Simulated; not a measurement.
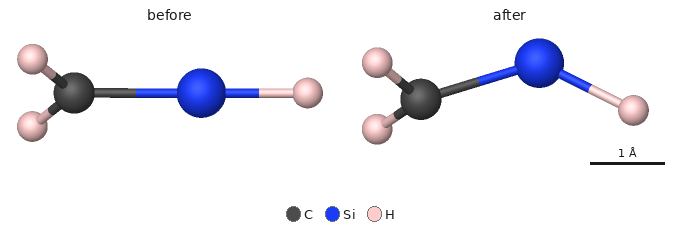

The structure of CH$_{3}$Si (charge +1) before (left) and after (right) a relaxation, at one scale.

A ball-and-stick model, seen from a free direction.

Method: RKS PBE0-D4/def2-TZVP.

Input file:
```yaml
crystal:
  periodic: [false, false, false]
  atoms:
    - {symbol: C, position_ang: [-0.317120, -0.680980, 0.089020]}
    - {symbol: Si, position_ang: [0.411260, 0.881400, -0.117080]}
    - {symbol: H, position_ang: [-0.412140, -1.139590, 1.070050]}
    - {symbol: H, position_ang: [-0.699840, -1.247910, -0.755950]}
    - {symbol: H, position_ang: [1.017830, 2.187080, -0.286050]}
basis:
  gaussian: {orbitals: def2-TZVP}
total_charge: 1
hamiltonian: {xc: pbe0, dispersion: d4}
relax: {f_tol: 0.005, max_steps: 200}
```

Run as
```bash
dft run in.yaml --threads 2 --pin off --events-out ev --progress --plain --max-ram 4352MiB
```

### Summarise the run.

The atom that moves furthest after the best rigid fit is Si2 (0.47 Å). Largest moves by element: Si 0.47 Å, H 0.33 Å, C 0.14 Å. Near-neighbour distances that change, for instance: Si2–H5 1.450 → 1.484 Å, C1–Si2 1.736 → 1.713 Å, C1–H3 1.087 → 1.094 Å. Among the angles between lasting bonds that change: C1–Si2–H5 179.9° → 130.6°, H3–C1–H4 116.8° → 113.6°. Over 13 accepted moves (15 points after the start) the energy falls by 0.213 eV. The largest force component goes from 2.7 to 0.0047 eV/Å. The line search rejected the trial steps at points 2, 8 of the run, counted from 0. The run took 12 s on 2 threads of Intel Xeon @ 2.60GHz, on a shared host.
